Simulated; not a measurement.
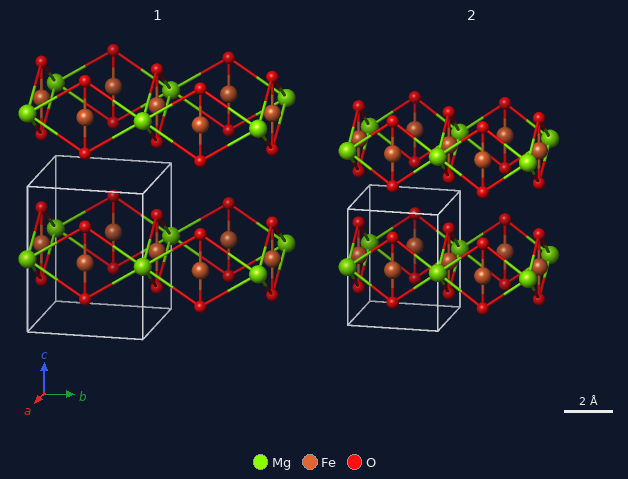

Two geometries of solid MgFe$_{2}$O$_{4}$ (a generated structure, set up in P4/mmm) (coarse preliminary run), drawn at one scale. One is the start of a relaxation, the other its converged end. Style: ball-and-stick. Shown: the cell of the calculation, repeated 1 × 2 × 2 with one cell outlined, slightly off an axis.

Theory: DFT PBE, scalar-relativistic, plane waves, PAW. Settings: plane-wave cutoff 420 eV; k-point mesh 4 × 4 × 4; occupations gaussian; smearing width 0.1 eV; collinear spin; cell and atoms relaxed; force threshold 0.04 eV/Å; at most 70 steps.

Question: Which one is relaxed?

Answer: Structure 1 is the relaxed one. The largest moves relative to the cell, 0.19 Å, are those of O atoms. Mg and Fe stay in place. The volume changes by +105.0 %, with a = b 3.924 → 5.019 Å (+27.9 %), c 5.096 → 6.385 Å (+25.3 %). Some distances before and after: Fe–Mg 1.962 → 2.510 Å, Mg–O 2.424 → 2.971 Å, Fe–O 1.424 → 1.591 Å. The space group stays P4/mmm (No. 123). Over 10 accepted moves (14 points after the start) the energy falls by 10.313 eV per cell of the calculation. The largest force component goes from 13 to 0.023 eV/Å. Pressure: 99.03 GPa at the start and 0.24 GPa at the end. The line search rejected the trial step at point 12 of the run. The SCF was repeated 3 times at an unchanged geometry on a basis and grid sized afresh for the cell, which shifted the energy by 1.036 eV per cell of the calculation at most. The program noted that the starting moments weren't kept.

Limits of the set-up: the k-point mesh is coarse for a cell with partly filled bands; layers or molecules are held without a dispersion correction, so their spacing is unreliable.

Timing: the PBE cell relaxation behind this (7 atoms in its input) took 8.3 min (wall time) on one thread of Intel Xeon at 2.5 GHz (Skylake/Cascade Lake), with a peak memory of 0.58 GiB. Launch command: `dft run input.yaml --threads 1 --pin off --max-ram 2560MiB --backend cpu --events-out ev --progress --plain --runs-dir out`. The host was shared, and the program was a development build.
